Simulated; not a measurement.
## Zn3Pb: relaxing a made-up structure

This structure for Zn3Pb is made up. Its elements were placed in a known structure type with a cell scaled to their sizes. What cell does the guess relax to, and how far off was it?

Method: DFT, r2SCAN, plane-wave PAW, files of the set soft_1, scalar-relativistic, no spin, cell and ions relaxed at zero pressure; PAW set soft_1, in the first sound run; inputs show where later runs differ.

## Step 1: The starting structure

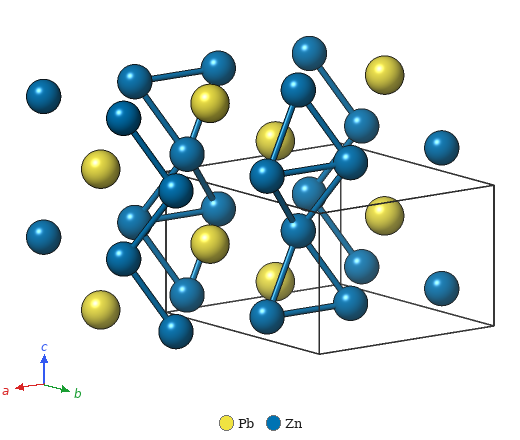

The starting structure, seen from a free direction (lead yellow, zinc blue). 2×1×2 cells are drawn.

Coordinates:

```cif
data_structure
_symmetry_space_group_name_H-M 'P 1'
_symmetry_Int_Tables_number 1
_cell_length_a 5.7960
_cell_length_b 5.7960
_cell_length_c 4.6090
_cell_angle_alpha 90.000
_cell_angle_beta 90.000
_cell_angle_gamma 120.000
_cell_volume 134.09
loop_
_atom_site_label
_atom_site_type_symbol
_atom_site_fract_x
_atom_site_fract_y
_atom_site_fract_z
_atom_site_occupancy
Pb1 Pb 0.33333 0.66667 0.75000 1
Pb2 Pb 0.66667 0.33333 0.25000 1
Zn3 Zn 0.15935 0.31870 0.25000 1
Zn4 Zn 0.15935 0.84065 0.25000 1
Zn5 Zn 0.68130 0.84065 0.25000 1
Zn6 Zn 0.84065 0.68130 0.75000 1
Zn7 Zn 0.84065 0.15935 0.75000 1
Zn8 Zn 0.31870 0.15935 0.75000 1
```

## Step 2: Relaxation of the guess

The guess takes its coordinates from another compound and its volume from a rule, so the cell and any free coordinates are relaxed together.

The input, input.yaml:

```yaml
crystal:
  lattice:
    - [5.796, 0.0, 0.0]
    - [-2.898, 5.01948324, 0.0]
    - [0.0, 0.0, 4.609]
  atoms:
    - { symbol: Pb, position: [0.333333333, 0.666666667, 0.75] }
    - { symbol: Pb, position: [0.666666667, 0.333333333, 0.25] }
    - { symbol: Zn, position: [0.159350005, 0.31870001, 0.25] }
    - { symbol: Zn, position: [0.159350005, 0.840649995, 0.25] }
    - { symbol: Zn, position: [0.68129999, 0.840649995, 0.25] }
    - { symbol: Zn, position: [0.840649995, 0.68129999, 0.75] }
    - { symbol: Zn, position: [0.840649995, 0.159350005, 0.75] }
    - { symbol: Zn, position: [0.31870001, 0.159350005, 0.75] }
kpoints:
  mp_grid: { grid: [6, 6, 6] }
scf:
  occupations: { method: fermi_dirac, width: 0.05 }
hamiltonian:
  xc: r2scan
  pseudopotentials: { kind: paw, paw: { folder: soft_1 } }
relax:
  f_tol: 0.015
  max_steps: 70
  cell: {}
output:
  forces: true
  stress: true
```

Started as:

```
dft run input.yaml --threads 4 --pin off --max-ram 10240MiB --backend cpu --events-out ev --progress --plain --runs-dir out
```

Numbers of over 12 decimals in the logs are rounded to 6 here.

Log:

```text
Engine: dft, x86_64-unknown-linux-gnu
Pseudopotentials: kind: paw
Pseudopotential: Pb, paw, valence charge 14, recommended cutoff 500 eV (meta_gga), soft_1/Pb.paw
Pseudopotential: Zn, paw, valence charge 12, recommended cutoff 500 eV (meta_gga), soft_1/Zn.paw
Functional definition: r2SCAN
  parameter k0 = 0.174
  parameter k1 = 0.065
  parameter a1 = 4.9479
  exchange = r2scan_x(k0 = k0, k1 = k1, a1 = a1)
  correlation = r2scan_c
Crystal: 8 atoms, lattice volume = 134.089 Å³
Basis set: ecut = 500 eV, 3449 PW (Γ), exchange–correlation on 180×180×144 points (64 copies of the dense FFT grid, shifted against one another)
Bands: 60, of which v1, the nominal top of the filled ones, is band 50 counted from 1 (49 counted from 0)
Symmetry: 24 space group operations
Space group: P63/mmc (ITA 194), of the structure as read, at distance tolerance 5.1e-5 Å
k-points: 28 of 216
Non-local potential: Pb, projectors of the file, l = 0: 2, l = 1: 2, l = 2: 2, l = 3: 1
Non-local potential: Zn, projectors of the file, l = 0: 2, l = 1: 2, l = 2: 3, l = 3: 1
PAW form: soft (Blöchl's): semilocal exchange-correlation on the pseudo side does not see the compensation charge
PAW frozen core: Pb, regenerated for the run's functional (the file was generated under x = pbe(κ = 0.804, μ = 0.219515), c = pbe(β = 0.066725))
PAW frozen core: Zn, regenerated for the run's functional (the file was generated under x = pbe(κ = 0.804, μ = 0.219515), c = pbe(β = 0.066725))
PAW one-centre angular grid: Pb, 590 points (default); XC on 160 Gauss nodes
PAW one-centre angular grid: Zn, 590 points (default); XC on 160 Gauss nodes
Initial density: superposition of atomic densities (chi_scale 0.1, normalization cell, long waves kept (reshape's long-wave potential 0.02 eV rms))
Initial wavefunctions: pseudopotential atomic-orbital guess
Functional: x = r2scan, c = r2scan; τ floored in thin density (d = 2e-4 eV/Å³)
SCF iter   1: F=—  HF=-43797.978741 eV  |F-HF|=—  |Δ(HF+E_count)|=         —  Δρ=4.55e-2  dr2=3.96e0  dr2_τ=1.85e-2  ethr=3.10e-3  ⟨swp⟩=10.8  Hψ=9071  notcnv=0  defer=8
preconditioner: auto → Kerker (q_TF=auto, 2.598 Å⁻¹)  [metal: Δε(μ)=0.056 eV  Ē_g=12.945 eV  σ=0.050 eV  W_gap=0.27  n_scr=44 (ndim 8)  ℏωp=32.1 eV  f_vac=0.000  D(μ)=3.58/eV (n_scr^D=26)]
SCF iter   2: F=—  HF=-43797.319659 eV  |F-HF|=—  |Δ(HF+E_count)|=   6.59e-1  Δρ=1.98e-2  dr2=1.32e0  dr2_τ=6.37e-3  ethr=3.10e-3  ⟨swp⟩=4.0  Hψ=3673  notcnv=0  defer=75
SCF iter   3: F=—  HF=-43797.143638 eV  |F-HF|=—  |Δ(HF+E_count)|=   1.76e-1  Δρ=1.41e-2  dr2=3.53e-1  dr2_τ=3.53e-3  ethr=1.32e-3  ⟨swp⟩=3.0  Hψ=3289  notcnv=0  defer=75
SCF iter   4: F=—  HF=-43797.081527 eV  |F-HF|=—  |Δ(HF+E_count)|=   6.21e-2  Δρ=5.94e-3  dr2=5.08e-2  dr2_τ=3.51e-4  ethr=3.53e-4  ⟨swp⟩=3.2  Hψ=3131  notcnv=0  defer=75
SCF iter   5: F=—  HF=-43797.081201 eV  |F-HF|=—  |Δ(HF+E_count)|=   3.25e-4  Δρ=1.23e-3  dr2=2.29e-3  dr2_τ=2.63e-5  ethr=5.08e-5  ⟨swp⟩=2.1  Hψ=3121  notcnv=0  defer=76
SCF iter   6: F=—  HF=-43797.082544 eV  |F-HF|=—  |Δ(HF+E_count)|=   1.34e-3  Δρ=7.09e-4  dr2=6.17e-4  dr2_τ=5.58e-6  ethr=2.29e-6  ⟨swp⟩=2.0  Hψ=3016  notcnv=0  defer=76
SCF iter   7: F=—  HF=-43797.083163 eV  |F-HF|=—  |Δ(HF+E_count)|=   6.18e-4  Δρ=1.80e-4  dr2=5.03e-5  dr2_τ=7.14e-7  ethr=6.17e-7  ⟨swp⟩=2.0  Hψ=2732  notcnv=0  defer=76
SCF iter   8: F=—  HF=-43797.083217 eV  |F-HF|=—  |Δ(HF+E_count)|=   5.41e-5  Δρ=8.29e-5  dr2=9.91e-6  dr2_τ=3.95e-8  ethr=5.03e-8  ⟨swp⟩=2.0  Hψ=3032  notcnv=0  defer=76
SCF iter   9: F=-43797.083224 eV  HF=-43797.083224 eV  |F-HF|=1.87e-7  |Δ(HF+E_count)|=   6.81e-6  Δρ=1.04e-5  dr2=8.65e-8  dr2_τ=8.40e-9  ethr=1.00e-10  ⟨swp⟩=4.5  Hψ=7989  notcnv=0
SCF 1 converged in 9 iterations: F = -43797.083224 eV  dr2 = 8.65e-8
  greatest PAW one-centre occupation: 0.981 electrons in one spin orbital (limit 2), on the Zn atom at site 5 (counted from 0), in its partial waves of l = 2
relax step   1: F+E_penalty+E_count = -43797.08322371 eV  Δ(F+E_penalty+E_count) = +0.000e0 eV  max|allowed force component| = 5.598e-1 eV/Å  Δτ_max = 0.0000 Å  P = +11.199 GPa  Ω = 134.089 Å³  (9 SCF iters, dr2 threshold 1.00e-7 eV, accepted)
Crystal: 8 atoms, lattice volume = 153.344 Å³
Basis set: ecut = 500 eV, 3833 PW (Γ), exchange–correlation on 180×180×144 points (64 copies of the dense FFT grid, shifted against one another)
Initial density: handed on by an earlier stage of this run
Initial wavefunctions: those handed on with the density
iter 1 solved again at ethr=2.38e-4 eV; its pass at ethr=3.10e-3 eV (dr2=2.38e-1 eV) is discarded
SCF iter   1: F=—  HF=-43796.133248 eV  |F-HF|=—  |Δ(HF+E_count)|=         —  Δρ=1.06e-2  dr2=2.34e-1  dr2_τ=9.48e-1  ethr=2.38e-4  ⟨swp⟩=2.6  Hψ=11048  notcnv=0
preconditioner: auto → Kerker (q_TF=auto, 2.541 Å⁻¹)  [metal: Δε(μ)=0.070 eV  Ē_g=12.483 eV  σ=0.050 eV  W_gap=0.32  n_scr=44 (ndim 8)  ℏωp=30.0 eV  f_vac=0.000  D(μ)=4.01/eV (n_scr^D=26)]
SCF iter   2: F=—  HF=-43797.868727 eV  |F-HF|=—  |Δ(HF+E_count)|=    1.74e0  Δρ=5.46e-3  dr2=2.29e-2  dr2_τ=1.10e-3  ethr=2.34e-4  ⟨swp⟩=3.9  Hψ=3714  notcnv=0
SCF iter   3: F=—  HF=-43797.872961 eV  |F-HF|=—  |Δ(HF+E_count)|=   4.23e-3  Δρ=2.78e-3  dr2=5.93e-3  dr2_τ=1.49e-4  ethr=2.29e-5  ⟨swp⟩=2.0  Hψ=3194  notcnv=0  defer=68
SCF iter   4: F=—  HF=-43797.875787 eV  |F-HF|=—  |Δ(HF+E_count)|=   2.83e-3  Δρ=1.45e-3  dr2=1.96e-3  dr2_τ=3.51e-5  ethr=5.93e-6  ⟨swp⟩=2.0  Hψ=2765  notcnv=0  defer=68
SCF iter   5: F=—  HF=-43797.877022 eV  |F-HF|=—  |Δ(HF+E_count)|=   1.23e-3  Δρ=3.07e-4  dr2=2.17e-4  dr2_τ=9.03e-7  ethr=1.96e-6  ⟨swp⟩=2.0  Hψ=2746  notcnv=0  defer=68
SCF iter   6: F=—  HF=-43797.877106 eV  |F-HF|=—  |Δ(HF+E_count)|=   8.46e-5  Δρ=7.92e-5  dr2=1.55e-5  dr2_τ=2.35e-7  ethr=2.17e-7  ⟨swp⟩=2.0  Hψ=2883  notcnv=0  defer=68
SCF iter   7: F=—  HF=-43797.877113 eV  |F-HF|=—  |Δ(HF+E_count)|=   6.98e-6  Δρ=3.70e-5  dr2=1.96e-6  dr2_τ=2.27e-8  ethr=1.55e-8  ⟨swp⟩=2.0  Hψ=2738  notcnv=0  defer=68
SCF iter   8: F=-43797.877114 eV  HF=-43797.877114 eV  |F-HF|=2.09e-7  |Δ(HF+E_count)|=   8.55e-7  Δρ=1.92e-5  dr2=5.39e-7  dr2_τ=4.06e-9  ethr=8.00e-10  ⟨swp⟩=5.0  Hψ=6673  notcnv=0
SCF 2 converged in 8 iterations: F = -43797.877114 eV  dr2 = 5.39e-7
  greatest PAW one-centre occupation: 0.982 electrons in one spin orbital (limit 2), on the Zn atom at site 5 (counted from 0), in its partial waves of l = 2
[...]
SCF iter   8: F=—  HF=-43798.012921 eV  |F-HF|=—  |Δ(HF+E_count)|=   2.64e-7  Δρ=1.43e-5  dr2=1.19e-6  dr2_τ=1.51e-9  ethr=8.00e-10  ⟨swp⟩=5.0  Hψ=6384  notcnv=0
SCF iter   9: F=-43798.012920 eV  HF=-43798.012921 eV  |F-HF|=2.04e-7  |Δ(HF+E_count)|=   5.79e-8  Δρ=7.51e-6  dr2=3.39e-7  dr2_τ=7.52e-10  ethr=8.00e-10  ⟨swp⟩=4.7  Hψ=5804  notcnv=0
SCF 3 converged in 9 iterations: F = -43798.012920 eV  dr2 = 3.39e-7
  greatest PAW one-centre occupation: 0.982 electrons in one spin orbital (limit 2), on the Zn atom at site 7 (counted from 0), in its partial waves of l = 2
relax step   3: F+E_penalty+E_count = -43798.01292030 eV  Δ(F+E_penalty+E_count) = -1.358e-1 eV  max|allowed force component| = 1.623e-1 eV/Å  Δτ_max = 0.0384 Å  P = -0.633 GPa  Ω = 155.966 Å³  energy of the carried Pulay correction = -8.014e-3 eV  (9 SCF iters, dr2 threshold 8.00e-7 eV, accepted)
[... from here on, the SCF cycles and remarks between the steps are left out ...]
relax step   4: F+E_penalty+E_count = -43798.26527302 eV  Δ(F+E_penalty+E_count) = -2.524e-1 eV  max|allowed force component| = 9.658e-2 eV/Å  Δτ_max = 0.0717 Å  P = -0.080 GPa  Ω = 156.159 Å³  energy of the carried Pulay correction = -8.079e-3 eV  (10 SCF iters, dr2 threshold 8.00e-7 eV, accepted)
relax step   5: F+E_penalty+E_count = -43798.48803831 eV  Δ(F+E_penalty+E_count) = -2.228e-1 eV  max|allowed force component| = 5.436e-2 eV/Å  Δτ_max = 0.0187 Å  P = +0.276 GPa  Ω = 156.720 Å³  energy of the carried Pulay correction = -8.268e-3 eV  (9 SCF iters, dr2 threshold 8.00e-7 eV, accepted)
relax step   6: F+E_penalty+E_count = -43798.45207886 eV  Δ(F+E_penalty+E_count) = +3.596e-2 eV  max|allowed force component| = 9.932e-2 eV/Å  Δτ_max = 0.0149 Å  P = +1.140 GPa  Ω = 157.557 Å³  energy of the carried Pulay correction = -8.550e-3 eV  (9 SCF iters, dr2 threshold 8.00e-7 eV, rejected (line search))
relax step   7: F+E_penalty+E_count = -43798.52413931 eV  Δ(F+E_penalty+E_count) = -3.610e-2 eV  max|allowed force component| = 1.759e-2 eV/Å  Δτ_max = 0.0026 Å  P = -0.427 GPa  Ω = 159.699 Å³  energy of the carried Pulay correction = -9.263e-3 eV  (12 SCF iters, accepted)
relax step   8: F+E_penalty+E_count = -43798.52804052 eV  Δ(F+E_penalty+E_count) = -3.901e-3 eV  max|allowed force component| = 1.784e-3 eV/Å  Δτ_max = 0.0000 Å  P = -0.071 GPa  Ω = 158.519 Å³  energy of the carried Pulay correction = -8.871e-3 eV  (5 SCF iters, dr2 threshold 8.00e-7 eV, accepted)
relax step   9: F+E_penalty+E_count = -43798.52817254 eV  Δ(F+E_penalty+E_count) = -1.320e-4 eV  max|allowed force component| = 4.554e-5 eV/Å  Δτ_max = 0.0007 Å  P = +0.018 GPa  Ω = 158.272 Å³  energy of the carried Pulay correction = -8.789e-3 eV  (6 SCF iters, dr2 threshold 2.82e-8 eV, accepted)
relax step  10: F+E_penalty+E_count = -43798.54768408 eV  Δ(F+E_penalty+E_count) = -1.951e-2 eV  max|allowed force component| = 2.863e-4 eV/Å  Δτ_max = 0.0000 Å  P = +0.050 GPa  Ω = 158.272 Å³  stress off target by 5.39e-2 GPa  SCF on the basis re-selected at this cell (its energy is not comparable with the rows above)  (8 SCF iters)
relax step  11: F+E_penalty+E_count = -43798.54766543 eV  Δ(F+E_penalty+E_count) = +1.865e-5 eV  max|allowed force component| = 2.053e-5 eV/Å  Δτ_max = 0.0003 Å  P = +0.001 GPa  Ω = 158.417 Å³  energy of the carried Pulay correction = -4.205e-5 eV  (6 SCF iters, dr2 threshold 7.27e-9 eV, accepted)
iter 1 solved again at ethr=1.96e-7 eV; its pass at ethr=3.10e-3 eV (dr2=1.96e-4 eV) is discarded
SCF iter   1: F=—  HF=-43798.547702 eV  |F-HF|=—  |Δ(HF+E_count)|=         —  Δρ=2.22e-6  dr2=2.81e-9  dr2_τ=1.23e-9  ethr=1.96e-7  ⟨swp⟩=3.4  Hψ=13995  notcnv=0
eigensolver tolerance schedule: the retry pair's looser diagonalisation over-reported the residual by 69668.79 of it (diagonalisation noise at an unbounded share of the residual, at the tolerance the schedule requests for it); recorded, not acted on — ethr = c·dr2/N_el stays at c = 1.0e-1
SCF iter   2: F=—  HF=-43798.547711 eV  |F-HF|=—  |Δ(HF+E_count)|=   8.81e-6  Δρ=1.87e-6  dr2=2.57e-9  dr2_τ=6.26e-11  ethr=2.81e-12  ⟨swp⟩=4.0  Hψ=4729  notcnv=0
SCF iter   3: F=—  HF=-43798.547711 eV  |F-HF|=—  |Δ(HF+E_count)|=  2.26e-10  Δρ=4.49e-7  dr2=1.30e-10  dr2_τ=1.18e-11  ethr=2.57e-12  ⟨swp⟩=2.0  Hψ=2737  notcnv=0
SCF iter   4: F=-43798.547711 eV  HF=-43798.547711 eV  |F-HF|=1.46e-11  |Δ(HF+E_count)|=  1.53e-10  Δρ=1.50e-7  dr2=3.86e-11  dr2_τ=1.41e-12  ethr=1.00e-12  ⟨swp⟩=5.0  Hψ=6559  notcnv=0
SCF 12 converged in 4 iterations: F = -43798.547711 eV  dr2 = 3.86e-11
relax step  12: F+E_penalty+E_count = -43798.54771086 eV  Δ(F+E_penalty+E_count) = -4.543e-5 eV  max|allowed force component| = 6.752e-6 eV/Å  Δτ_max = 0.0000 Å  P = +0.001 GPa  Ω = 158.417 Å³  stress off target by 3.04e-3 GPa  SCF on the basis re-selected at this cell (its energy is not comparable with the rows above)  (4 SCF iters)
basis re-selected at this cell: Δ(F+E_penalty+E_count) = -4.543e-5 eV, ΔP = +0.000 GPa vs the last step (what re-selecting the basis moved, of the pressure what is left beyond the Pulay correction that the steps carried, after the strain that the cell walked since its last selection, with what the two solves' SCF thresholds leave and, on support functions, any second-order correction that the steps lacked; it is no m [...]
SCF converged after 4 iterations
Free energy (F): -43798.547711 eV
Harris-Foulkes:  -43798.547711 eV  (|F-HF|=1.46e-11)
Internal energy: -43798.534430 eV  (E = F + TS)
E sigma→0 (E₀):  -43798.541070 eV
Entropy (-TS):   -0.013281 eV (-1.660 meV/atom)
Fermi energy:    10.319630 eV
--- Per-component energies (eV) ---
  E_band       = 120.601439
  E_kinetic    = 1462.006371
  E_local      = -13673.859285  (includes V_loc(G=0)·N_el)
  E_nonlocal   = 5548.071354
  E_hartree    = 5252.513025
  E_xc         = -803.511599
  E_vxc        = -609.794596  (∫ρ·V_xc dr)
  E_paw        = -32324.508125  (= ΣΔE_a)
  E_vpaw       = -3149.925011  (= ΣTr[D̂ρ^β])
  E_aug_tail   = 0.000407  (compensation charges beyond the density's cutoff)
  E_vtau       = 39.076515  (kinetic-family band-sum trace: ∫τ·v_τ [+ j·A + Jᵃ·Aᵃ] dr)
  E_ewald      = -9260.081481
  E_core_change = 0.834903  (= ΣΔE_core)
  E_smearing   = -0.013281  (= −TS)
  E_closure    = -0.000000  (closes the sum)
  Σ components = -43798.547711   (vs F -43798.547711, Δ=0.00e0)
--- Forces (eV/Å), atoms counted from 1 ---
  atom   1  Pb    -0.00000000     0.00000000    -0.00000000
  atom   2  Pb     0.00000000     0.00000000     0.00000000
  atom   3  Zn     0.00000000    -0.00000675     0.00000000
  atom   4  Zn    -0.00000585     0.00000338     0.00000000
  atom   5  Zn     0.00000585     0.00000338    -0.00000000
  atom   6  Zn    -0.00000000     0.00000675    -0.00000000
  atom   7  Zn     0.00000585    -0.00000338    -0.00000000
  atom   8  Zn    -0.00000585    -0.00000338     0.00000000
  max |Σ_I F_I| component: 1.04e-17 eV/Å
--- Stress (GPa, compression-positive) ---
        0.000011      -0.000000      -0.000000
       -0.000000       0.000011      -0.000000
       -0.000000      -0.000000       0.003045
  P = ⅓ Tr σ = 0.0010 GPa (0.010 kbar)
--- Relaxed structure (10 steps of the walk, 9 accepted, 2 SCFs on fresh bases) ---
  F+E_penalty+E_count = -43798.54771086 eV   max|allowed force component| = 6.752e-6 eV/Å   (the final SCF, on the basis selected at the relaxed cell)
  cell:  # Å, volume = 158.4165 Å³
    - [6.625406, 0, 0]
    - [-3.312703, 5.737770, 0]
    - [0, 0, 4.167205]
  atoms:
    - { symbol: Pb, position: [0.333333, 0.666667, 0.75] }
    - { symbol: Pb, position: [0.666667, 0.333333, 0.25] }
    - { symbol: Zn, position: [0.138061, 0.276121, 0.25] }
    - { symbol: Zn, position: [0.138061, 0.861939, 0.25] }
    - { symbol: Zn, position: [0.723879, 0.861939, 0.25] }
    - { symbol: Zn, position: [0.861939, 0.723879, 0.75] }
    - { symbol: Zn, position: [0.861939, 0.138061, 0.75] }
    - { symbol: Zn, position: [0.276121, 0.138061, 0.75] }
```

The job ended after 72 s (4 threads of AMD EPYC 7R13 (Zen 3), shared host; peak memory 1.2 GiB; 4.2 min of CPU time).

Relaxation path:

| step | energy less that of the first step (eV) | largest force component (eV/Å) | pressure (GPa) | volume (Å³) |
| --- | --- | --- | --- | --- |
| 1 | 0.0000 | 0.5598 | 11.20 | 134.09 |
| 2 | -0.7939 | 0.2336 | 0.24 | 153.34 |
| 3 | -0.9297 | 0.1623 | -0.63 | 155.97 |
| 4 | -1.1820 | 0.0966 | -0.08 | 156.16 |
| 5 | -1.4048 | 0.0544 | 0.28 | 156.72 |
| 6 | -1.3689 | 0.0993 | 1.14 | 157.56 |
| 7 | -1.4409 | 0.0176 | -0.43 | 159.70 |
| 8 | -1.4448 | 0.0018 | -0.07 | 158.52 |
| 9 | -1.4449 | 0.0000 | 0.02 | 158.27 |
| 10* | -1.4645 | 0.0003 | 0.05 | 158.27 |
| 11 | -1.4644 | 0.0000 | 0.00 | 158.42 |
| 12* | -1.4645 | 0.0000 | 0.00 | 158.42 |

Relaxation steps marked * repeat the geometry before them on a plane-wave basis chosen anew for their cell, so energy and pressure can jump there. Relaxation step 6 was tried and not accepted.

The run keeps the 24 symmetry operations that it works with, so distortions that break them were not tested.

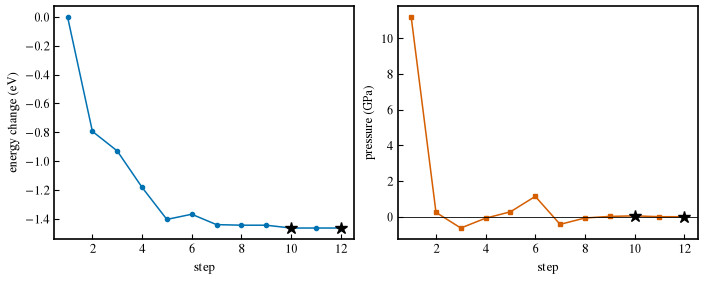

Energy and pressure along the relaxation. Stars mark steps on a basis chosen anew.

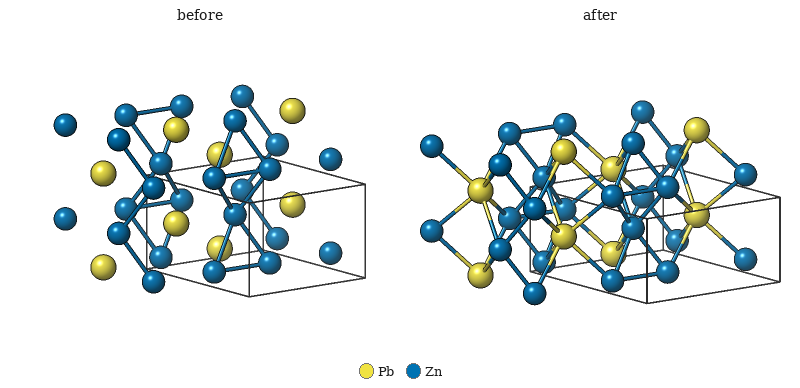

Before and after, at one scale.

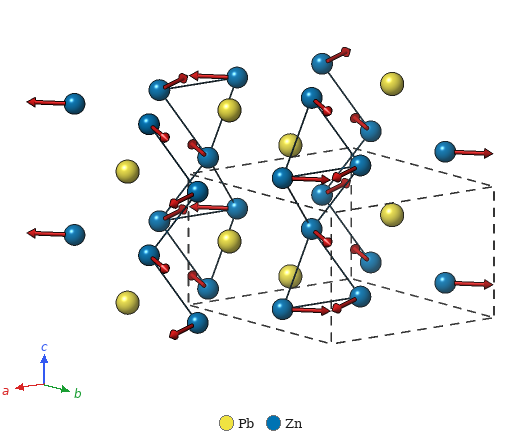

Displacements in the relaxation, exaggerated, measured against the changing cell; the longest in the cell stands for 0.24 Å. 2×1×2 cells are drawn.

| cell as run | before | after | change |
| --- | --- | --- | --- |
| a (Å) | 5.796 | 6.625 | +14.3 % |
| b (Å) | 5.796 | 6.625 | +14.3 % |
| c (Å) | 4.609 | 4.167 | -9.6 % |
| volume (Å³/atom) | 16.76 | 19.80 | +18.1 % |

The atoms that moved most (Å, as changes of fractional coordinates times the final cell):

| atom | dx | dy | dz | length |
| --- | --- | --- | --- | --- |
| Zn4 | -0.212 | 0.122 | 0.000 | 0.244 |
| Zn5 | 0.212 | 0.122 | 0.000 | 0.244 |
| Zn6 | 0.000 | 0.244 | 0.000 | 0.244 |
| Zn3 | 0.000 | -0.244 | 0.000 | 0.244 |
| Zn7 | 0.212 | -0.122 | 0.000 | 0.244 |
| Zn8 | -0.212 | -0.122 | 0.000 | 0.244 |

Final coordinates:

```cif
data_structure
_symmetry_space_group_name_H-M 'P 1'
_symmetry_Int_Tables_number 1
_cell_length_a 6.6254
_cell_length_b 6.6254
_cell_length_c 4.1672
_cell_angle_alpha 90.000
_cell_angle_beta 90.000
_cell_angle_gamma 120.000
_cell_volume 158.42
loop_
_atom_site_label
_atom_site_type_symbol
_atom_site_fract_x
_atom_site_fract_y
_atom_site_fract_z
_atom_site_occupancy
Pb1 Pb 0.33333 0.66667 0.75000 1
Pb2 Pb 0.66667 0.33333 0.25000 1
Zn3 Zn 0.13806 0.27612 0.25000 1
Zn4 Zn 0.13806 0.86194 0.25000 1
Zn5 Zn 0.72388 0.86194 0.25000 1
Zn6 Zn 0.86194 0.72388 0.75000 1
Zn7 Zn 0.86194 0.13806 0.75000 1
Zn8 Zn 0.27612 0.13806 0.75000 1
```

Numbers from this step:

| Quantity | Value |
| --- | --- |
| free energy | -43798.5477 eV |
| energy at zero smearing | -43798.5411 eV |
| smearing term TS | 0.01328 eV |
| Fermi energy | 10.32 eV |
| electrons | 100 |
| symmetry operations | 24 |
| pressure | 0.001022 GPa |

Shortest distances by pair of elements, guess and relaxed (not always the same contact):

| pair | guess (Å) | relaxed (Å) |
| --- | --- | --- |
| Zn–Zn | 2.771 | 2.618 |
| Pb–Zn | 2.892 | 3.060 |
| Pb–Pb | 4.063 | 4.167 |

The relaxation ends with a pressure of 0.00 GPa.

[end of part 1 of 2]

[Logs are printed without paths, hosts, clocks, repeated set-up lines and the standing remarks that a program may print on its own settings, such as how far it seeks lower states.]

[Hosts, paths, dates, database ids (printed as entryN), source tags and the programs' standing remarks are cut or masked in the printed files.]
